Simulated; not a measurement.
# NiSi20H8: nudged elastic band (part 1 of 3)

- system: NiSi20H8 (slab, 29 atoms in the cell)
- method: DFT PBE, scalar-relativistic, plane waves, PAW, PAW set soft_1, spin-polarised

The run did not end well. The input holds or restrains some coordinates. It belongs to a series of runs on one base structure; here: band between the two ends.

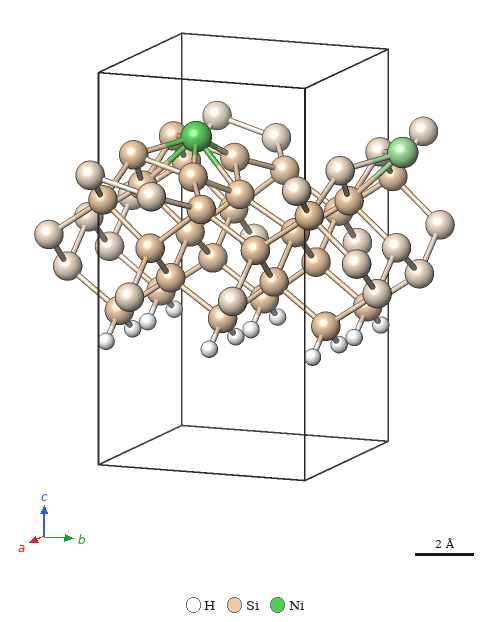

The starting structure (ball-and-stick view of the cell of the calculation, with the vacuum cut short, seen slightly off an axis; neighbours outside the cell are drawn fainter). An atom can appear more than once, as a periodic image.

### Input file
```yaml
crystal:
  lattice:
    - [7.67918, 0.0, 0.0]
    - [0.0, 7.67918, 0.0]
    - [0.0, 0.0, 19.2555]
  atoms:
    - { symbol: H, position: [0.409392, 0.0, 0.0519332] }
    - { symbol: H, position: [0.090608, 0.0, 0.0519332] }
    - { symbol: H, position: [0.909392, 0.0, 0.0519332] }
    - { symbol: H, position: [0.590608, 0.0, 0.0519332] }
    - { symbol: H, position: [0.409392, 0.5, 0.0519332] }
    - { symbol: H, position: [0.090608, 0.5, 0.0519332] }
    - { symbol: H, position: [0.909392, 0.5, 0.0519332] }
    - { symbol: H, position: [0.590608, 0.5, 0.0519332] }
    - { symbol: Si, position: [0.25, 0.0, 0.0968814] }
    - { symbol: Si, position: [0.75, 0.0, 0.0968814] }
    - { symbol: Si, position: [0.25, 0.5, 0.0968814] }
    - { symbol: Si, position: [0.75, 0.5, 0.0968814] }
    - { symbol: Si, position: [0.24668815, 0.24995318, 0.16389018] }
    - { symbol: Si, position: [0.75330312, 0.24994996, 0.16389144] }
    - { symbol: Si, position: [0.2486226, 0.75000402, 0.17071603] }
    - { symbol: Si, position: [0.75138528, 0.75001439, 0.17071969] }
    - { symbol: Si, position: [-5.73e-06, 0.25027962, 0.23545123] }
    - { symbol: Si, position: [0.49999565, 0.2413964, 0.22914387] }
    - { symbol: Si, position: [1.261e-05, 0.76015097, 0.24636862] }
    - { symbol: Si, position: [0.49999888, 0.75080745, 0.2427104] }
    - { symbol: Si, position: [3.13e-05, 0.02174748, 0.31697988] }
    - { symbol: Si, position: [0.4999428, 0.01156916, 0.30807985] }
    - { symbol: Si, position: [7.15e-06, 0.49786392, 0.31324469] }
    - { symbol: Si, position: [0.50000437, 0.48301939, 0.304612] }
    - { symbol: Si, position: [0.26083424, 0.0648691, 0.38191752] }
    - { symbol: Si, position: [0.73914762, 0.06487958, 0.38185542] }
    - { symbol: Si, position: [0.25009364, 0.35698908, 0.35035234] }
    - { symbol: Si, position: [0.7499124, 0.35701208, 0.35036358] }
    - { symbol: Ni, position: [0.50001199, 0.27169961, 0.40378826] }
magnetization:
  spin_polarized: true
basis:
  ecutwfc: 420.0
kpoints:
  mp_grid: { grid: [2, 2, 1] }
hamiltonian:
  xc: pbe
  pseudopotentials: { kind: paw, paw: { folder: soft_1 } }
scf:
  occupations: { method: gaussian, width: 0.05 }
  lower_state_search: "off"
neb:
  images: 5
  f_tol: 0.05
  initial_path: linear
  max_iterations: 15
  optimiser: fire
  constraints: [{ sites: [0, 1, 2, 3, 4, 5, 6, 7, 8, 9, 10, 11] }]
  final_atoms:
    - { symbol: H, position: [0.409392, 0.0, 0.0519332] }
    - { symbol: H, position: [0.090608, 0.0, 0.0519332] }
    - { symbol: H, position: [0.909392, 0.0, 0.0519332] }
    - { symbol: H, position: [0.590608, 0.0, 0.0519332] }
    - { symbol: H, position: [0.409392, 0.5, 0.0519332] }
    - { symbol: H, position: [0.090608, 0.5, 0.0519332] }
    - { symbol: H, position: [0.909392, 0.5, 0.0519332] }
    - { symbol: H, position: [0.590608, 0.5, 0.0519332] }
    - { symbol: Si, position: [0.25, 0.0, 0.0968814] }
    - { symbol: Si, position: [0.75, 0.0, 0.0968814] }
    - { symbol: Si, position: [0.25, 0.5, 0.0968814] }
    - { symbol: Si, position: [0.75, 0.5, 0.0968814] }
    - { symbol: Si, position: [0.2533031, 0.24994996, 0.16389144] }
    - { symbol: Si, position: [0.74668813, 0.24995318, 0.16389018] }
    - { symbol: Si, position: [0.25138526, 0.75001439, 0.17071969] }
    - { symbol: Si, position: [0.74862258, 0.75000402, 0.17071603] }
    - { symbol: Si, position: [-4.37e-06, 0.2413964, 0.22914387] }
    - { symbol: Si, position: [0.49999425, 0.25027962, 0.23545123] }
    - { symbol: Si, position: [-1.14e-06, 0.75080745, 0.2427104] }
    - { symbol: Si, position: [0.50001259, 0.76015097, 0.24636862] }
    - { symbol: Si, position: [-5.722e-05, 0.01156916, 0.30807985] }
    - { symbol: Si, position: [0.50003128, 0.02174748, 0.31697988] }
    - { symbol: Si, position: [4.35e-06, 0.48301939, 0.304612] }
    - { symbol: Si, position: [0.50000713, 0.49786392, 0.31324469] }
    - { symbol: Si, position: [0.2391476, 0.06487958, 0.38185542] }
    - { symbol: Si, position: [0.76083422, 0.0648691, 0.38191752] }
    - { symbol: Si, position: [0.24991238, 0.35701208, 0.35036358] }
    - { symbol: Si, position: [0.75009362, 0.35698908, 0.35035234] }
    - { symbol: Ni, position: [1.00001197, 0.27169961, 0.40378826] }
  order_check: false
```

Run on 4 threads of Arm Neoverse V1, 24 GiB of memory available, shared host.

Launched with:
```bash
dft run input.yaml --threads 4 --pin off --max-ram 10240MiB --backend cpu --events-out ev --progress --plain --runs-dir out
```

### The program's output
```
Warning: neb: disabling space-group detection — the band's intermediate images generally break the endpoint symmetry, so no spatial operation reduces the k-mesh or symmetrises the density, except that a semilocal band can use its path's symmetry ahead of convergence; time reversal is kept, so that k and −k are solved as one point where they differ and the mesh holds both, and exact exchange and, on two spinor components, a DFT+U term hold to it where the run has them: on two components no moment then forms, and a state that bears one, which a typed moment (crystal.atoms[].spin; refused beside efield: under a hybrid functional) reaches, can lie lower, under hf by electronvolts; crystal.symmetry.detect: false (a key that needs symmetry detection or time reversal refuses this as the deck is read) with time_reversal: false beside it drops time reversal too
Engine: dft, aarch64-unknown-linux-gnu
Pseudopotentials: kind: paw
Pseudopotential: H, paw, valence charge 1, recommended cutoff 420 eV (normal), [file]
Pseudopotential: Si, paw, valence charge 4, recommended cutoff 420 eV (normal), [file]
Pseudopotential: Ni, paw, valence charge 18, recommended cutoff 420 eV (normal), [file]
Functional definition: PBE
  parameter kappa = 0.804
  parameter beta = 0.06672455060314922
  exchange = pbe_x(kappa = kappa, mu = beta*pi^2/3)
  correlation = pbe_c(beta = beta)
parallel-image band execution: 4 concurrent image workers
NEB image 0
Crystal: 29 atoms, lattice volume = 1135.493 Å³
Basis set: ecut = 420 eV, 22197 PW (Γ), exchange–correlation on 108×108×270 points (8 copies of the dense FFT grid, shifted against one another)
Bands: 82, of which v1, the nominal top of the filled ones, is band 53 counted from 1 (52 counted from 0)
Symmetry: 1 space group operations
k-points: 4
Non-local potential: H, projectors of the file, l = 0: 2, l = 1: 1
Non-local potential: Si, projectors of the file, l = 0: 2, l = 1: 2, l = 2: 1
Non-local potential: Ni, projectors of the file, l = 0: 3, l = 1: 2, l = 2: 3, l = 3: 1
PAW form: soft (Blöchl's): semilocal exchange-correlation on the pseudo side does not see the compensation charge
PAW one-centre angular grid: H, 110 points (default); XC on 64 Gauss nodes
PAW one-centre angular grid: Si, 110 points (default); XC on 64 Gauss nodes
PAW one-centre angular grid: Ni, 590 points (default); XC on 64 Gauss nodes
Initial density: superposition of atomic densities (neutral atoms: chi_scale 0, normalization atom)
Initial wavefunctions: pseudopotential atomic-orbital guess
Functional: x = pbe(κ = 0.804, μ = 0.2195149727645171), c = pbe(β = 0.06672455060314922)
SCF iter   1: F=—  HF=-18682.425496 eV  |F-HF|=—  |Δ(HF+E_count)|=         —  Δρ=2.63e-2 (↑2.63e-2 ↓2.63e-2)  dr2=3.43e1  dr2_m=0.00e0  M=0.000 μB ∫|m|=0.000 μB  β_m=0.30  ethr=3.10e-3  ⟨swp⟩=9.5  Hψ=2111  notcnv=0  defer=45
preconditioner: auto → Resta (q_TF=auto, 1.838 Å⁻¹)  ε∞=2.7  [insulator: Δε(μ)=0.673 eV  Ē_g=8.433 eV  σ=0.050 eV  W_gap=1.00  n_scr=118 (ndim 8)  ℏωp=10.9 eV  f_vac=0.491  D(μ)=0.00/eV (n_scr^D=0)  ε∞_Penn≈2.7  vacuum switching on, ρ_ref=5.2e-3 e/Å³]
spin=Collinear: Resta preconditioning applied to the charge; magnetization (m = ρ↑ − ρ↓) channel mixes plain (no charge-response kernel on spin).
SCF iter   2: F=—  HF=-18681.226587 eV  |F-HF|=—  |Δ(HF+E_count)|=    1.20e0  Δρ=5.99e-2 (↑5.99e-2 ↓5.99e-2)  dr2=1.62e2  dr2_m=0.00e0  M=0.000 μB ∫|m|=0.000 μB  β_m=0.13  ethr=3.10e-3  ⟨swp⟩=5.2  Hψ=733  notcnv=0  defer=89  recentre
preconditioner: auto → LDOS  [metal: Δε(μ)=0.045 eV  Ē_g=8.045 eV  σ=0.050 eV  W_gap=0.46  n_scr=118 (ndim 8)  ℏωp=10.9 eV  f_vac=0.496  D(μ)=12.71/eV (n_scr^D=56)]
spin=Collinear: LDOS preconditioning applied to the charge; magnetization (m = ρ↑ − ρ↓) channel mixes plain (no charge-response kernel on spin).
SCF iter   3: F=—  HF=-18679.346189 eV  |F-HF|=—  |Δ(HF+E_count)|=    1.88e0  Δρ=2.03e-2 (↑2.03e-2 ↓2.03e-2)  dr2=2.03e1  dr2_m=0.00e0  M=0.000 μB ∫|m|=0.000 μB  β_m=0.15  ethr=3.10e-3  ⟨swp⟩=4.2  Hψ=709  notcnv=0  defer=84
SCF iter   4: F=—  HF=-18676.729460 eV  |F-HF|=—  |Δ(HF+E_count)|=    2.62e0  Δρ=1.07e-2 (↑1.07e-2 ↓1.07e-2)  dr2=6.62e0  dr2_m=0.00e0  M=0.000 μB ∫|m|=0.000 μB  β_m=0.29  ethr=3.10e-3  ⟨swp⟩=3.0  Hψ=459  notcnv=0  defer=87
SCF iter   5: F=—  HF=-18676.906347 eV  |F-HF|=—  |Δ(HF+E_count)|=   1.77e-1  Δρ=4.14e-2 (↑4.14e-2 ↓4.14e-2)  dr2=8.57e1  dr2_m=0.00e0  M=0.000 μB ∫|m|=0.000 μB  β_m=0.34  ethr=3.10e-3  ⟨swp⟩=4.2  Hψ=546  notcnv=0  defer=89  recentre
SCF iter   6: F=—  HF=-18675.216442 eV  |F-HF|=—  |Δ(HF+E_count)|=    1.69e0  Δρ=6.00e-3 (↑6.00e-3 ↓6.00e-3)  dr2=1.87e0  dr2_m=0.00e0  M=0.000 μB ∫|m|=0.000 μB  β_m=0.31  ethr=3.10e-3  ⟨swp⟩=3.0  Hψ=447  notcnv=0  defer=89
SCF iter   7: F=—  HF=-18675.014817 eV  |F-HF|=—  |Δ(HF+E_count)|=   2.02e-1  Δρ=3.57e-3 (↑3.57e-3 ↓3.57e-3)  dr2=6.58e-1  dr2_m=0.00e0  M=0.000 μB ∫|m|=0.000 μB  β_m=0.36  ethr=1.76e-3  ⟨swp⟩=1.5  Hψ=389  notcnv=0  defer=89
SCF iter   8: F=—  HF=-18674.987998 eV  |F-HF|=—  |Δ(HF+E_count)|=   2.68e-2  Δρ=1.79e-3 (↑1.79e-3 ↓1.79e-3)  dr2=1.67e-1  dr2_m=0.00e0  M=0.000 μB ∫|m|=0.000 μB  β_m=0.40  ethr=6.21e-4  ⟨swp⟩=2.0  Hψ=256  notcnv=0  defer=89
SCF iter   9: F=—  HF=-18674.984295 eV  |F-HF|=—  |Δ(HF+E_count)|=   3.70e-3  Δρ=1.13e-3 (↑1.13e-3 ↓1.13e-3)  dr2=6.58e-2  dr2_m=0.00e0  M=0.000 μB ∫|m|=0.000 μB  β_m=0.47  ethr=1.57e-4  ⟨swp⟩=1.2  Hψ=240  notcnv=0  defer=89
SCF iter  10: F=—  HF=-18674.981796 eV  |F-HF|=—  |Δ(HF+E_count)|=   2.50e-3  Δρ=7.04e-4 (↑7.04e-4 ↓7.04e-4)  dr2=2.50e-2  dr2_m=0.00e0  M=0.000 μB ∫|m|=0.000 μB  β_m=0.49  ethr=6.21e-5  ⟨swp⟩=1.0  Hψ=239  notcnv=0  defer=89
SCF iter  11: F=—  HF=-18674.980298 eV  |F-HF|=—  |Δ(HF+E_count)|=   1.50e-3  Δρ=3.57e-4 (↑3.57e-4 ↓3.57e-4)  dr2=6.63e-3  dr2_m=0.00e0  M=0.000 μB ∫|m|=0.000 μB  β_m=0.51  ethr=2.36e-5  ⟨swp⟩=1.5  Hψ=276  notcnv=0  defer=89
SCF iter  12: F=—  HF=-18674.979874 eV  |F-HF|=—  |Δ(HF+E_count)|=   4.24e-4  Δρ=1.91e-4 (↑1.91e-4 ↓1.91e-4)  dr2=1.77e-3  dr2_m=0.00e0  M=0.000 μB ∫|m|=0.000 μB  β_m=0.46  ethr=6.26e-6  ⟨swp⟩=1.8  Hψ=353  notcnv=0  defer=89
SCF iter  13: F=—  HF=-18674.979735 eV  |F-HF|=—  |Δ(HF+E_count)|=   1.39e-4  Δρ=8.93e-6 (↑8.93e-6 ↓8.93e-6)  dr2=6.25e-6  dr2_m=0.00e0  M=0.000 μB ∫|m|=0.000 μB  β_m=0.48  ethr=1.67e-6  ⟨swp⟩=2.0  Hψ=372  notcnv=0  defer=89
SCF iter  14: F=—  HF=-18674.979885 eV  |F-HF|=—  |Δ(HF+E_count)|=   1.50e-4  Δρ=3.55e-6 (↑3.55e-6 ↓3.55e-6)  dr2=7.26e-7  dr2_m=0.00e0  M=0.000 μB ∫|m|=0.000 μB  β_m=0.49  ethr=5.89e-9  ⟨swp⟩=3.0  Hψ=531  notcnv=0  defer=89
SCF iter  15: F=-18674.979886 eV  HF=-18674.979886 eV  |F-HF|=2.60e-7  |Δ(HF+E_count)|=   1.97e-7  Δρ=1.25e-6 (↑1.25e-6 ↓1.25e-6)  dr2=9.33e-8  dr2_m=0.00e0  M=0.000 μB ∫|m|=0.000 μB  ethr=9.43e-11  ⟨swp⟩=3.5  Hψ=1182  notcnv=0
SCF 1 converged in 15 iterations: F = -18674.979886 eV  dr2 = 9.33e-8
  greatest PAW one-centre occupation: 1.001 electrons in one spin orbital (limit 2), on the Ni atom at site 28 (counted from 0), in its partial waves of l = 1
NSCF: frozen V_eff on 4 k-points
NEB image 6
SCF iter   1: F=—  HF=-18682.425025 eV  |F-HF|=—  |Δ(HF+E_count)|=         —  Δρ=2.63e-2 (↑2.63e-2 ↓2.63e-2)  dr2=3.43e1  dr2_m=0.00e0  M=0.000 μB ∫|m|=0.000 μB  β_m=0.30  ethr=3.10e-3  ⟨swp⟩=9.2  Hψ=2094  notcnv=0  defer=50
preconditioner: auto → Resta (q_TF=auto, 1.838 Å⁻¹)  ε∞=2.7  [insulator: Δε(μ)=0.673 eV  Ē_g=8.434 eV  σ=0.050 eV  W_gap=1.00  n_scr=118 (ndim 8)  ℏωp=10.9 eV  f_vac=0.491  D(μ)=0.00/eV (n_scr^D=0)  ε∞_Penn≈2.7  vacuum switching on, ρ_ref=5.2e-3 e/Å³]
spin=Collinear: Resta preconditioning applied to the charge; magnetization (m = ρ↑ − ρ↓) channel mixes plain (no charge-response kernel on spin).
SCF iter   2: F=—  HF=-18681.228944 eV  |F-HF|=—  |Δ(HF+E_count)|=    1.20e0  Δρ=5.99e-2 (↑5.99e-2 ↓5.99e-2)  dr2=1.62e2  dr2_m=0.00e0  M=0.000 μB ∫|m|=0.000 μB  β_m=0.13  ethr=3.10e-3  ⟨swp⟩=5.2  Hψ=733  notcnv=0  defer=89  recentre
preconditioner: auto → LDOS  [metal: Δε(μ)=0.045 eV  Ē_g=8.045 eV  σ=0.050 eV  W_gap=0.46  n_scr=118 (ndim 8)  ℏωp=10.9 eV  f_vac=0.496  D(μ)=12.72/eV (n_scr^D=56)]
spin=Collinear: LDOS preconditioning applied to the charge; magnetization (m = ρ↑ − ρ↓) channel mixes plain (no charge-response kernel on spin).
SCF iter   3: F=—  HF=-18679.346975 eV  |F-HF|=—  |Δ(HF+E_count)|=    1.88e0  Δρ=2.03e-2 (↑2.03e-2 ↓2.03e-2)  dr2=2.03e1  dr2_m=0.00e0  M=0.000 μB ∫|m|=0.000 μB  β_m=0.15  ethr=3.10e-3  ⟨swp⟩=4.0  Hψ=708  notcnv=0  defer=84
SCF iter   4: F=—  HF=-18676.730580 eV  |F-HF|=—  |Δ(HF+E_count)|=    2.62e0  Δρ=1.07e-2 (↑1.07e-2 ↓1.07e-2)  dr2=6.63e0  dr2_m=0.00e0  M=0.000 μB ∫|m|=0.000 μB  β_m=0.29  ethr=3.10e-3  ⟨swp⟩=3.0  Hψ=459  notcnv=0  defer=87
[...]
NSCF: frozen V_eff on 4 k-points
NEB end point (image 0): max|allowed force component| = 1.695e-2 eV/Å (the criterion of neb.relax_end_points is 1.000e-2)
NEB end point (image 6): max|allowed force component| = 1.695e-2 eV/Å (the criterion of neb.relax_end_points is 1.000e-2)
NEB image 1
preconditioner: auto → Resta (q_TF=auto, 1.838 Å⁻¹)  ε∞=2.6  [insulator: Δε(μ)=0.554 eV  Ē_g=8.580 eV  σ=0.050 eV  W_gap=1.00  n_scr=118 (ndim 8)  ℏωp=10.9 eV  f_vac=0.491  D(μ)=0.00/eV (n_scr^D=0)  ε∞_Penn≈2.6  vacuum switching on, ρ_ref=5.3e-3 e/Å³]
spin=Collinear: Resta preconditioning applied to the charge; magnetization (m = ρ↑ − ρ↓) channel mixes plain (no charge-response kernel on spin).
preconditioner: auto → LDOS  [metal: Δε(μ)=0.019 eV  Ē_g=8.128 eV  σ=0.050 eV  W_gap=0.22  n_scr=118 (ndim 8)  ℏωp=10.9 eV  f_vac=0.496  D(μ)=11.02/eV (n_scr^D=48)]
spin=Collinear: LDOS preconditioning applied to the charge; magnetization (m = ρ↑ − ρ↓) channel mixes plain (no charge-response kernel on spin).
  greatest PAW one-centre occupation: 1.002 electrons in one spin orbital (limit 2), on the Ni atom at site 28 (counted from 0), in its partial waves of l = 1
NEB image 2
preconditioner: auto → LDOS  [metal: Δε(μ)=0.045 eV  Ē_g=8.952 eV  σ=0.050 eV  W_gap=0.48  n_scr=118 (ndim 8)  ℏωp=10.9 eV  f_vac=0.491  D(μ)=9.24/eV (n_scr^D=38)]
spin=Collinear: LDOS preconditioning applied to the charge; magnetization (m = ρ↑ − ρ↓) channel mixes plain (no charge-response kernel on spin).
preconditioner: auto → Resta (q_TF=auto, 1.838 Å⁻¹)  ε∞=2.6  [insulator: Δε(μ)=0.122 eV  Ē_g=8.502 eV  σ=0.050 eV  W_gap=0.92  n_scr=118 (ndim 8)  ℏωp=10.9 eV  f_vac=0.497  D(μ)=2.52/eV (n_scr^D=2)  ε∞_Penn≈2.6  vacuum switching on, ρ_ref=5.2e-3 e/Å³]
spin=Collinear: Resta preconditioning applied to the charge; magnetization (m = ρ↑ − ρ↓) channel mixes plain (no charge-response kernel on spin).
  greatest PAW one-centre occupation: 1.009 electrons in one spin orbital (limit 2), on the Ni atom at site 28 (counted from 0), in its partial waves of l = 1
NEB image 3
preconditioner: auto → Resta (q_TF=auto, 1.838 Å⁻¹)  ε∞=2.4  [insulator: Δε(μ)=0.051 eV  Ē_g=9.212 eV  σ=0.050 eV  W_gap=0.53  n_scr=118 (ndim 8)  ℏωp=10.9 eV  f_vac=0.491  D(μ)=9.36/eV (n_scr^D=38)  ε∞_Penn≈2.4  vacuum switching on, ρ_ref=6.2e-3 e/Å³]
spin=Collinear: Resta preconditioning applied to the charge; magnetization (m = ρ↑ − ρ↓) channel mixes plain (no charge-response kernel on spin).
  greatest PAW one-centre occupation: 1.015 electrons in one spin orbital (limit 2), on the Ni atom at site 28 (counted from 0), in its partial waves of l = 1
```

The PBE path search behind this (29 atoms in its input) lasted 17 min of wall time on 4 threads of Arm Neoverse V1. The machine was shared with other jobs. The program was a development build.
